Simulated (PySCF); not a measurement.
**C₂H₁₀B₄Si: density, localisation and related maps**

```xyz
17

C    -1.0556   -0.5684   -0.1655
B    -2.4115    0.1934   -0.2297
B     0.5084    0.9826   -1.3393
B     0.2932    1.6438    0.3070
B     0.3705    0.0652    0.4654
C    -0.0264   -0.4114   -1.1877
H    -1.2344   -1.6213    0.0784
H    -2.6753    1.1075    0.4535
H     1.3378    1.3550   -2.0760
H     0.4963    2.6608    0.8450
Si    1.5978   -1.1565    1.3776
H     3.0211   -0.9978    1.0166
H     1.3256   -2.5870    1.1100
H     1.5746   -1.0604    2.8497
H     0.3920   -1.3034   -1.6376
H    -3.2278   -0.1993   -0.9770
H    -0.2861    1.8973   -0.8904
```

Geometry: GFN2-xTB.

Theory: PBE0/pcSseg-1, SCF density, gas phase, non-relativistic in PySCF.

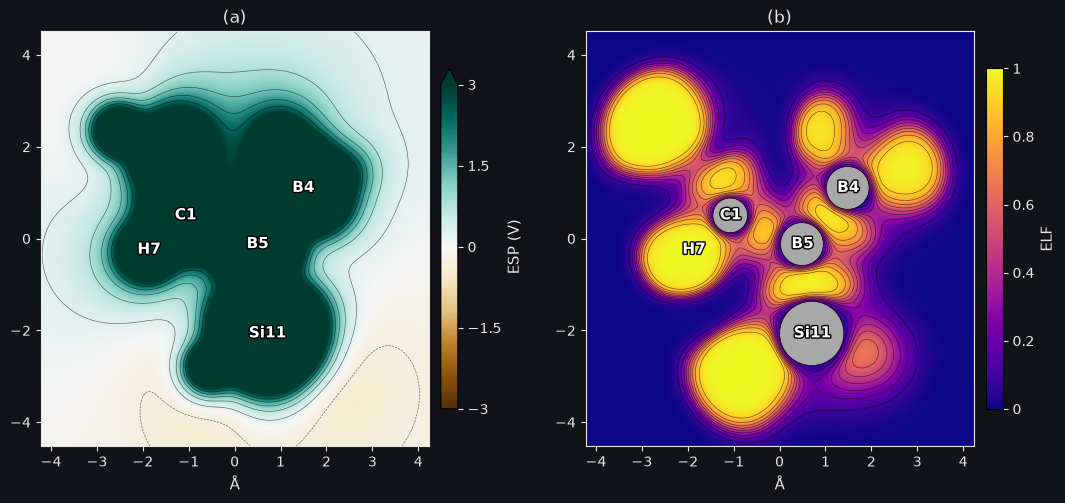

Figure 1. (a) molecular electrostatic potential; (b) ELF on the plane of atoms C1, B5 and Si11. Grey discs cover the atomic cores in the ELF map.

### Describe what can be read from this map.

The plane passes through C, B, H and Si nuclei. B–B (1.59 Å): the ELF peaks at about 0.95 between the atoms (localised, covalent bonding). Si–B (1.96 Å): the ELF peaks at about 1 between the atoms, as expected for a shared electron pair. C–H (1.10 Å): the ELF climbs to about 1 towards the hydrogen, as it does in any bond to H; an ordinary covalent bond to hydrogen. C–B (1.68 Å): the ELF peaks at about 0.85 between the atoms: localised, covalent bonding. In this plane, outside the dense part of the molecule, the potential is most negative (−0.4 V) near H12, which lies off the plane.

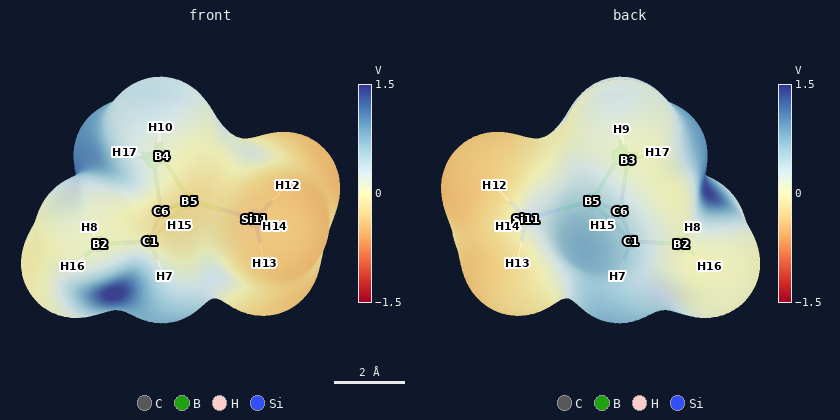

Figure 2. The molecular electrostatic potential painted on the density surface at 0.001 e/bohr³, seen from the front and from behind; red is negative and blue positive.

### Describe the electrostatic potential map.

The most negative region (about −0.5 V) lies over H12 and H14, the most positive (about +1.4 V) over B2.

### How polar is the molecule by this calculation?

Its dipole moment is 2.12 D.

Cost: the PBE0/pcSseg-1 NMR shielding run behind this (17 atoms in its input) took 30 s on one thread of Arm Neoverse V1, with a peak memory of 0.77 GiB. The host was shared, so the time is rough.
